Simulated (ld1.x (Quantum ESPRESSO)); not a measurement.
# Pt: generating and testing a TM potential

Do these settings give a usable potential? It is generated, then checked for transferability, scattering, ghosts and hardness.

The numbers are computed with ld1.x (Quantum ESPRESSO) 7.5 (PBEsol, scalar-relativistic, spin-unpolarised reference atom).

**1. Starting point**

The settings as typed:

```
element                 : platinum (Pt, Z = 78)
type                    : norm-conserving Troullier–Martins (Kleinman–Bylander form)
frozen core             : [Xe] 4f14
valence charge          : 10
reference configuration : 5d9 6s1 6p0
partial waves           : 6s (bound): rc 2.45 bohr; 6p (bound, empty): rc 2.90 bohr; 5d (bound): rc 1.75 bohr
local potential         : all-electron potential smoothed inside 1.70 bohr (lloc = -1)
core correction         : a·sin(br)/r model core, default radius (core density twice the valence density)
```

The nodes and maxima of the atom's own shells, from an earlier all-electron run, set the scale for the radii.

All-electron outer shells of the reference configuration (PBEsol, scalar-relativistic, ld1.x):

```json
{"shell": "4f", "level (eV)": "-70.14", "outermost node (bohr)": "–", "outermost maximum (bohr)": "0.38"}
{"shell": "5p", "level (eV)": "-56.04", "outermost node (bohr)": "0.53", "outermost maximum (bohr)": "0.98"}
{"shell": "5d", "level (eV)": "-6.17", "outermost node (bohr)": "0.57", "outermost maximum (bohr)": "1.26"}
{"shell": "6s", "level (eV)": "-5.70", "outermost node (bohr)": "1.14", "outermost maximum (bohr)": "2.38"}
{"shell": "6p", "level (eV)": "-0.78", "outermost node (bohr)": "1.36", "outermost maximum (bohr)": "3.60"}
```

**2. Generating the potential**

Input file Pt.in:

```
 &input
   title='Pt', zed=78., rel=1, dft='PBESOL', iswitch=3,
   config='[Xe] 4f14 5d9 6s1 6p0',
   nld=3, rlderiv=3.15, eminld=-2.0, emaxld=5.0, deld=0.02
 /
 &inputp
   pseudotype=2, tm=.true., lloc=-1, rcloc=1.70,
   nlcc=.true.,
   file_pseudopw='Pt.UPF', file_wfcaegen='ae.wfc', file_wfcncgen='nc.wfc', file_beta='beta', file_chi='chi'
 /
3
6S  1  0   1.00   0.00  2.45  2.45  0.0
6P  2  1   0.00   0.00  2.90  2.90  0.0
5D  3  2   9.00   0.00  1.75  1.75  0.0
 &test
   configts(1)='5d9 6s1 6p0'
 /
```

The run is started by

```bash
$ ld1.x < Pt.in > Pt.out
```

The output, Pt.out (without the banner and most projector matrices):

```text
     Program LD1 v.7.5
     --------------------------- All-electron run ----------------------------

     Pt
     scalar relativistic calculation

     atomic number is 78.00
     dft =PBESOL   lsd =0 sic =0 latt =0  beta=0.20 tr2=1.0E-14
     Exchange-correlation= PBESOL
                           (   1   4  10   8   0   0   0)
     mesh =1277 r(mesh) =  98.81913 a.u. xmin = -7.00 dx = 0.01250
     1 Ry =  13.60569312 eV, c = 137.03599908

     n l     nl                  e(Ry)          e(Ha)          e(eV)
     1 0     1S 1( 2.00)     -5763.1273     -2881.5637    -78411.3417
     2 0     2S 1( 2.00)     -1012.4421      -506.2211    -13774.9768
     2 1     2P 1( 6.00)      -877.4235      -438.7117    -11937.9549
     3 0     3S 1( 2.00)      -237.8008      -118.9004     -3235.4442
     3 1     3P 1( 6.00)      -198.4911       -99.2456     -2700.6090
     4 0     4S 1( 2.00)       -51.0745       -25.5373      -694.9040
     4 1     4P 1( 6.00)       -38.1844       -19.0922      -519.5247
     3 2     3D 1(10.00)      -155.8772       -77.9386     -2120.8178
     5 0     5S 1( 2.00)        -7.4881        -3.7441      -101.8808
     5 1     5P 1( 6.00)        -4.1189        -2.0594       -56.0404
     4 2     4D 1(10.00)       -22.5406       -11.2703      -306.6800
     4 3     4F 1(14.00)        -5.1551        -2.5776       -70.1388
     5 2     5D 1( 9.00)        -0.4533        -0.2266        -6.1670
     6 0     6S 1( 1.00)        -0.4187        -0.2094        -5.6971
     6 1     6P 1( 0.00)        -0.0572        -0.0286        -0.7784

     final scf error:  9.7E-15 reached in  41 iterations

     Etot =  -36816.733069 Ry,  -18408.366534 Ha, -500917.171925 eV

     Ekin =   41068.331094 Ry,   20534.165547 Ha,  558763.109940 eV
     Encl =  -91511.185894 Ry,  -45755.592947 Ha,-1245073.112597 eV
     Eh   =   14324.191136 Ry,    7162.095568 Ha,  194890.548829 eV
     Exc  =    -698.069405 Ry,    -349.034702 Ha,   -9497.718098 eV

     normalization and overlap integrals

     s(1S/1S) =  1.000000  <r> =   0.0171  <r2> =    0.0004  r(max) =   0.0106
     s(2S/2S) =  1.000000  <r> =   0.0724  <r2> =    0.0062  r(max) =   0.0612
     s(2P/2P) =  1.000000  <r> =   0.0652  <r2> =    0.0052  r(max) =   0.0507
     s(3S/3S) =  1.000000  <r> =   0.1871  <r2> =    0.0401  r(max) =   0.1726
     s(3P/3P) =  1.000000  <r> =   0.1882  <r2> =    0.0411  r(max) =   0.1726
     s(4S/4S) =  1.000000  <r> =   0.4151  <r2> =    0.1945  r(max) =   0.3890
     s(4P/4P) =  1.000000  <r> =   0.4420  <r2> =    0.2221  r(max) =   0.4089
     s(3D/3D) =  1.000000  <r> =   0.1705  <r2> =    0.0340  r(max) =   0.1396
     s(5S/5S) =  1.000000  <r> =   0.9521  <r2> =    1.0177  r(max) =   0.8657
     s(5P/5P) =  1.000000  <r> =   1.1044  <r2> =    1.3820  r(max) =   0.9810
     s(4D/4D) =  1.000000  <r> =   0.4683  <r2> =    0.2536  r(max) =   0.4193
     s(4F/4F) =  1.000000  <r> =   0.5162  <r2> =    0.3248  r(max) =   0.3842
     s(5D/5D) =  1.000000  <r> =   1.6986  <r2> =    3.5132  r(max) =   1.2596
     s(6S/6S) =  1.000000  <r> =   2.9113  <r2> =    9.7729  r(max) =   2.3828
     s(6P/6P) =  1.000000  <r> =   5.0409  <r2> =   31.0227  r(max) =   3.5995

     ------------------------ End of All-electron run ------------------------

     --------------------- Generating NC pseudopotential ---------------------

      Generating local potential from pseudized AE potential:
      Matching radius rcloc =   1.7000

      Local pseudo, rcloc= 1.679 Estimated cut-off energy=     9.05 Ry

      Computing core charge for nlcc:

       r > 1.10 : true rho core
       r < 1.10 : rho core = a sin(br)/r    a=  17.66  b=   2.29

      Integrated core pseudo-charge :  12.63

      Wfc   6S  rcut= 2.443  Using Troullier-Martins method

      Wfc   6P  rcut= 2.910  Using Troullier-Martins method

      Wfc   5D  rcut= 1.765  Using Troullier-Martins method

     ------------------- End of pseudopotential generation -------------------

     [... the all-electron block is printed once more ...]


     Computing logarithmic derivative in   3.15681
     Computing logarithmic derivative in   3.15681
     Computing the partial wave expansion
     R is outside the sphere for l=    0 j= 0.00
     R is outside the sphere for l=    1 j= 0.00
     R is outside the sphere for l=    2 j= 0.00

     ---------------------- Testing the pseudopotential ----------------------

     Pt
     scalar relativistic calculation

     atomic number is 78.00   valence charge is 10.00
     dft =PBESOL   lsd =0 sic =0 latt =0  beta=0.20 tr2=1.0E-14
     mesh =1277 r(mesh) =  98.81913 xmin = -7.00 dx = 0.01250

     n l     nl             e AE (Ry)        e PS (Ry)    De AE-PS (Ry)
     3 2     5D   1( 9.00)       -0.45326       -0.45327        0.00000
     1 0     6S   1( 1.00)       -0.41873       -0.41873        0.00000
     2 1     6P   1( 0.00)       -0.05721       -0.05721       -0.00000

     eps = 6.8E-16  iter =  6

     Etot =  -36816.733069 Ry,  -18408.366534 Ha, -500917.171925 eV
     Etotps =   -74.664519 Ry,     -37.332260 Ha,   -1015.862534 eV

     Ekin =      40.797883 Ry,      20.398941 Ha,     555.083473 eV
     Encl =    -131.154664 Ry,     -65.577332 Ha,   -1784.450112 eV
     Ehrt =      50.432974 Ry,      25.216487 Ha,     686.175566 eV
     Ecxc =     -33.979027 Ry,     -16.989514 Ha,    -462.308219 eV
     (Ecc =     -21.223977 Ry,     -10.611989 Ha,    -288.766918 eV)
     Epseu=      -0.761684 Ry,      -0.380842 Ha,     -10.363242 eV

     ---------------------- End of pseudopotential test ----------------------
```

Wall time 7.5 s (1 thread, shared host). (Generation and the later configuration tests together.)

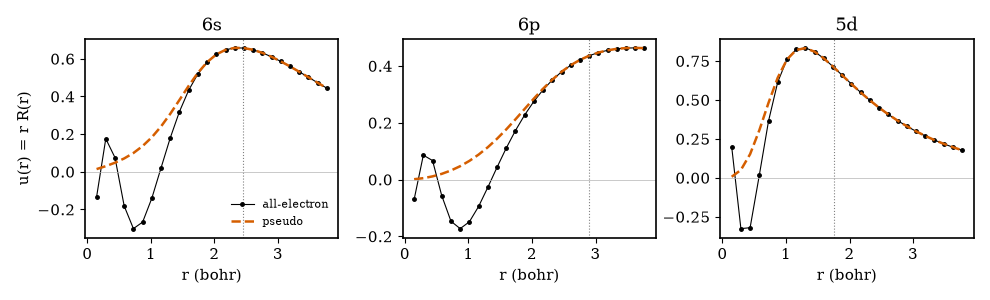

All-electron and pseudo partial waves (6s, 6p, 5d), with the matching radii dotted. The curves join 26 sampled radii, too few to resolve the innermost nodes.

**3. Testing the new file in other configurations**

Input file Pt.test.in:

```
 &input
   title='Pt', zed=78., rel=1, dft='PBESOL', iswitch=2,
   config='[Xe] 4f14 5d9 6s1 6p0'
 /
 &test
   file_pseudo='Pt.UPF', nconf=8,
   configts(1)='5d9 6s1 6p0',
   configts(2)='5d9 6s0 6p0',
   configts(3)='5d8 6s0 6p0',
   configts(4)='5d7 6s0 6p0',
   configts(5)='5d9 6s0.5 6p0',
   configts(6)='5d6 6s0 6p0',
   configts(7)='5d8 6s1 6p1',
   configts(8)='5d9 6s0 6p1'
 /
```

The run is started by

```bash
$ ld1.x < Pt.test.in > Pt.test.out
```

Pt.test.out, the pseudopotential blocks, each with the warnings that came before it:

```text
     ---------------------- Testing the pseudopotential ----------------------

     Pt
     scalar relativistic calculation

     atomic number is 78.00   valence charge is 10.00
     dft =PBESOL   lsd =0 sic =0 latt =0  beta=0.20 tr2=1.0E-14
     mesh =1277 r(mesh) =  98.81913 xmin = -7.00 dx = 0.01250

     n l     nl             e AE (Ry)        e PS (Ry)    De AE-PS (Ry)
     3 2     5D   1( 9.00)       -0.45326       -0.45327        0.00000
     1 0     6S   1( 1.00)       -0.41873       -0.41873        0.00000
     2 1     6P   1( 0.00)       -0.05721       -0.05721       -0.00000

     eps = 6.7E-17  iter =  6

     Etot =  -36816.733069 Ry,  -18408.366534 Ha, -500917.171926 eV
     Etotps =   -74.664519 Ry,     -37.332259 Ha,   -1015.862532 eV

     Ekin =      40.797883 Ry,      20.398942 Ha,     555.083477 eV
     Encl =    -131.154664 Ry,     -65.577332 Ha,   -1784.450116 eV
     Ehrt =      50.432974 Ry,      25.216487 Ha,     686.175568 eV
     Ecxc =     -33.979027 Ry,     -16.989514 Ha,    -462.308220 eV
     (Ecc =     -21.223977 Ry,     -10.611989 Ha,    -288.766918 eV)
     Epseu=      -0.761684 Ry,      -0.380842 Ha,     -10.363242 eV

     ---------------------- End of pseudopotential test ----------------------

     Warning: n=2, l=1 expected 0 nodes, found 1
     ---------------------- Testing the pseudopotential ----------------------

     Pt
     [...]
     n l     nl             e AE (Ry)        e PS (Ry)    De AE-PS (Ry)
     3 2     5D   1( 9.00)       -1.05345       -1.05232       -0.00112
     1 0     6S   1( 0.00)       -0.94766       -0.95002        0.00237
     2 1     6P   1( 0.00)       -0.48245       -0.48245        0.00000

     eps = 3.5E-15  iter =  8

     Etot =  -36816.055030 Ry,  -18408.027515 Ha, -500907.946740 eV
     Etotps =   -73.985180 Ry,     -36.992590 Ha,   -1006.619653 eV
     dEtot_ae =       0.678039 Ry
     dEtot_ps =       0.679339 Ry,   Delta E=      -0.001300 Ry

     [...]
     ---------------------- End of pseudopotential test ----------------------

     ---------------------- Testing the pseudopotential ----------------------

     Pt
     [...]
     n l     nl             e AE (Ry)        e PS (Ry)    De AE-PS (Ry)
     3 2     5D   1( 8.00)       -1.90428       -1.90796        0.00368
     1 0     6S   1( 0.00)       -1.62648       -1.62879        0.00231
     2 1     6P   1( 0.00)       -1.04624       -1.04624        0.00000

     eps = 3.1E-15  iter =  7

     Etot =  -36814.585326 Ry,  -18407.292663 Ha, -500887.950395 eV
     Etotps =   -72.514556 Ry,     -36.257278 Ha,    -986.610799 eV
     dEtot_ae =       2.147743 Ry
     dEtot_ps =       2.149963 Ry,   Delta E=      -0.002220 Ry

     [...]
     ---------------------- End of pseudopotential test ----------------------

     Warning: n=1, l=0 expected 0 nodes, found 1
     ---------------------- Testing the pseudopotential ----------------------

     Pt
     [...]
     n l     nl             e AE (Ry)        e PS (Ry)    De AE-PS (Ry)
     3 2     5D   1( 7.00)       -2.85146       -2.86762        0.01616  !
     1 0     6S   1( 0.00)       -2.37619       -2.41021        0.03402  !
     2 1     6P   1( 0.00)       -1.69056       -1.69056        0.00000

     eps = 4.7E-17  iter =  7

     Etot =  -36812.215138 Ry,  -18406.107569 Ha, -500855.702347 eV
     Etotps =   -70.134674 Ry,     -35.067337 Ha,    -954.230852 eV
     dEtot_ae =       4.517931 Ry
     dEtot_ps =       4.529845 Ry,   Delta E=      -0.011914 Ry

     [...]
     ---------------------- End of pseudopotential test ----------------------

     ---------------------- Testing the pseudopotential ----------------------

     Pt
     [...]
     n l     nl             e AE (Ry)        e PS (Ry)    De AE-PS (Ry)
     3 2     5D   1( 9.00)       -0.74343       -0.74281       -0.00062
     1 0     6S   1( 0.50)       -0.67585       -0.67683        0.00098
     2 1     6P   1( 0.00)       -0.25856       -0.25915        0.00058

     eps = 6.9E-17  iter =  7

     Etot =  -36816.460210 Ry,  -18408.230105 Ha, -500913.459494 eV
     Etotps =   -74.391329 Ry,     -37.195664 Ha,   -1012.145590 eV
     dEtot_ae =       0.272859 Ry
     dEtot_ps =       0.273190 Ry,   Delta E=      -0.000331 Ry

     [...]
     ---------------------- End of pseudopotential test ----------------------

     ---------------------- Testing the pseudopotential ----------------------

     Pt
     [...]
     n l     nl             e AE (Ry)        e PS (Ry)    De AE-PS (Ry)
     3 2     5D   1( 6.00)       -3.87780       -3.91577        0.03797  !
     1 0     6S   1( 0.00)       -3.18526       -3.18526        0.00000
     2 1     6P   1( 0.00)       -2.40062       -2.40062        0.00000

     eps = 2.0E-17  iter =  7

     Etot =  -36808.857436 Ry,  -18404.428718 Ha, -500810.018484 eV
     Etotps =   -66.749851 Ry,     -33.374925 Ha,    -908.177984 eV
     dEtot_ae =       7.875633 Ry
     dEtot_ps =       7.914668 Ry,   Delta E=      -0.039036 Ry

     [...]
     ---------------------- End of pseudopotential test ----------------------

     BEWARE! Errors in PS-KS equations
     ---------------------- Testing the pseudopotential ----------------------

     Pt
     [...]
     n l     nl             e AE (Ry)        e PS (Ry)    De AE-PS (Ry)
     3 2     5D   1( 8.00)       -0.73308       -1.21929        0.48621  !
     1 0     6S   1( 1.00)       -0.58353       -1.02886        0.44533  !
     2 1     6P   1( 1.00)       -0.15401       -0.15401        0.00000

     eps = 2.1E-15  iter = 21

     Etot =  -36816.245953 Ry,  -18408.122977 Ha, -500910.544378 eV
     Etotps =   -73.993853 Ry,     -36.996926 Ha,   -1006.737656 eV
     dEtot_ae =       0.487116 Ry
     dEtot_ps =       0.670666 Ry,   Delta E=      -0.183550 Ry

     [...]
     ---------------------- End of pseudopotential test ----------------------

     ---------------------- Testing the pseudopotential ----------------------

     Pt
     [...]
     n l     nl             e AE (Ry)        e PS (Ry)    De AE-PS (Ry)
     3 2     5D   1( 9.00)       -0.59831       -0.59833        0.00002
     1 0     6S   1( 0.00)       -0.52718       -0.52803        0.00085
     2 1     6P   1( 1.00)       -0.13406       -0.13425        0.00018

     eps = 4.3E-17  iter = 11

     Etot =  -36816.355703 Ry,  -18408.177852 Ha, -500912.037607 eV
     Etotps =   -74.286723 Ry,     -37.143361 Ha,   -1010.722352 eV
     dEtot_ae =       0.377366 Ry
     dEtot_ps =       0.377796 Ry,   Delta E=      -0.000431 Ry

     [...]
     ---------------------- End of pseudopotential test ----------------------
```

1 test gave no usable energy difference (5d8 6s1 6p1).

The tests as a table, with energies relative to 5d9 6s1 6p0. A star marks tests that logged a warning. The frozen-core shift comes from a second all-electron run, not shown, with the core orbitals held at their reference shape; it is that run's ΔE less the relaxed one.

| valence configuration | charge | ΔE all-electron (eV) | error AE − PS (meV) | frozen-core shift (meV) |
| --- | --- | --- | --- | --- |
| 5d9 6s0 6p0 * | +1 | 9.225 | -18 | +5.6 |
| 5d8 6s0 6p0 | +2 | 29.222 | -30 | +35 |
| 5d7 6s0 6p0 * | +3 | 61.470 | -162 | +208 |
| 5d9 6s0.5 6p0 | +0.5 | 3.712 | -4.5 | +2.0 |
| 5d6 6s0 6p0 | +4 | 107.153 | -531 | +656 |
| 5d9 6s0 6p1 | 0 | 5.134 | -5.9 | +2.1 |

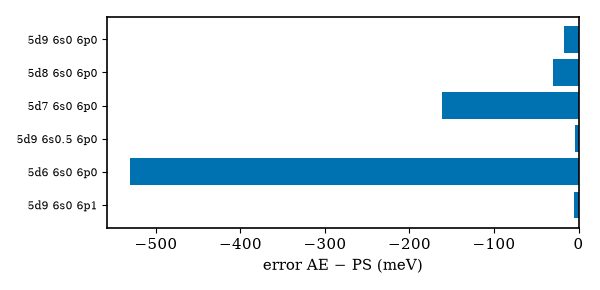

Error of the potential in each test configuration.

**4. Logarithmic derivatives**

Taken from the files of the generation run. The phase is arctan(r·u′/u) with u = r·R, unwrapped, with energies in Ry. A pole is an energy at which the radial function vanishes at the test radius. The pseudo phase is shifted by a multiple of π to meet the all-electron one at the reference energy. Levels narrower than the energy grid can be missing from the poles. The last column is the largest difference on the grid between −1 and +1 Ry.

| channel | radius (bohr) | reference (Ry) | poles AE | poles PS | window around the reference with phases within 0.05 rad (Ry) | largest difference near zero (rad) |
| --- | --- | --- | --- | --- | --- | --- |
| s | 3.16 | -0.42 | 0.48 | 0.47, 4.76 | below 1.9 | 0.006 |
| p | 3.16 | -0.06 | 1.66 | -1.13, 1.66 | -1.1 to 3.3 | 0.008 |
| d | 3.16 | -0.45 | -0.31, 3.76 | -0.31, 3.72 | the whole range | 0.002 |

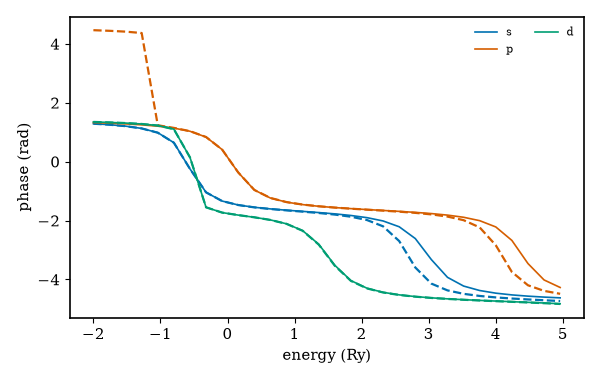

Phases by channel: all-electron solid, pseudo dashed.

**5. Cutoff and ghost test in a Bessel basis**

A separate test, outside the generator: the pseudo-atom's Hamiltonian at the reference potential is diagonalised in spherical Bessel functions j_l(qr) that vanish at 20 bohr, with q² up to the cutoff.

All-electron valence levels (Ry): 6s -0.4187, 6p -0.0572, 5d -0.4533. The lowest levels of each channel (Ry) by cutoff; the last column sums, over occupied levels, occupation times the distance from the level at 400 Ry. A positive value at high cutoff is not a bound level.

| cutoff (Ry) | s #1 | s #2 | p #1 | p #2 | d #1 | f #1 | Σ f·Δε (mRy) |
| --- | --- | --- | --- | --- | --- | --- | --- |
| 8 | -1.8151 | -0.4121 | -0.0569 | 0.0574 | 0.0394 | 0.1145 | 4440.1 |
| 15 | -4.6821 | -0.4161 | -0.0575 | -0.0136 | -0.1917 | 0.1145 | 2356.2 |
| 21 | -5.7246 | -0.4184 | -0.6550 | -0.0571 | -0.3649 | 0.1145 | 795.8 |
| 35 | -6.0713 | -0.4187 | -1.0920 | -0.0571 | -0.4485 | 0.1145 | 43.2 |
| 40 | -6.0890 | -0.4187 | -1.1120 | -0.0571 | -0.4523 | 0.1145 | 8.5 |
| 45 | -6.0942 | -0.4187 | -1.1263 | -0.0571 | -0.4530 | 0.1145 | 2.4 |
| 50 | -6.0980 | -0.4187 | -1.1303 | -0.0571 | -0.4532 | 0.1145 | 0.7 |
| 60 | -6.0997 | -0.4187 | -1.1331 | -0.0571 | -0.4532 | 0.1145 | 0.6 |
| 400 | -6.1002 | -0.4187 | -1.1337 | -0.0571 | -0.4532 | 0.1145 | 0.0 |

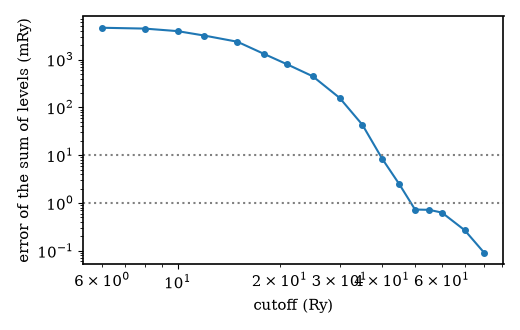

Occupation-weighted error of the valence levels against the cutoff; the dotted lines mark 10 and 1 mRy.

The sum stays within 10 mRy from 40 Ry and within 1 mRy from 50 Ry. The sum leaves out empty levels, which can need more. Ghost test: ghost states, bound below the all-electron valence or empty levels of the same l: s at -83.0 eV, p at -15.4 eV.

**6. Results**

| quantity | value |
| --- | --- |
| cutoffs for 10 and 1 mRy, occupied levels | 40 Ry and 50 Ry |
| bound ghosts | s at -83.00 eV, p at -15.43 eV |
| largest test error (AE − PS) | -531 meV, for 5d6 6s0 6p0 (1 test unsolved) |
| largest phase difference near zero energy, channels read | 0.008 rad |

**Reading.** It has a bound ghost (s, p), a state that the atom doesn't have, and that rules the file out. The worst unpolarised test, 5d6 6s0 6p0, is off by 531 meV on 107.2 eV; by total energies transferability rates as poor. That test lies far up in energy; among those under 40 eV, nearer to bonding, the largest error is 30 meV. Freezing the core accounts for most of it. Of the tests 1 gave no usable energy difference, which is a warning in itself. By its cutoff, 40 Ry for the looser tolerance, it is of middling hardness. The slowest occupied level is 5d: taken alone it needs 40 Ry to come within 1 mRy, against 18 Ry for 6s. Near zero energy the phases of the channels with partial waves agree within 0.008 rad. The pseudo curves have a pole with no partner nearby in the atom's: p at -1.13 Ry. These are tests on the free atom; a crystal test is still owed.
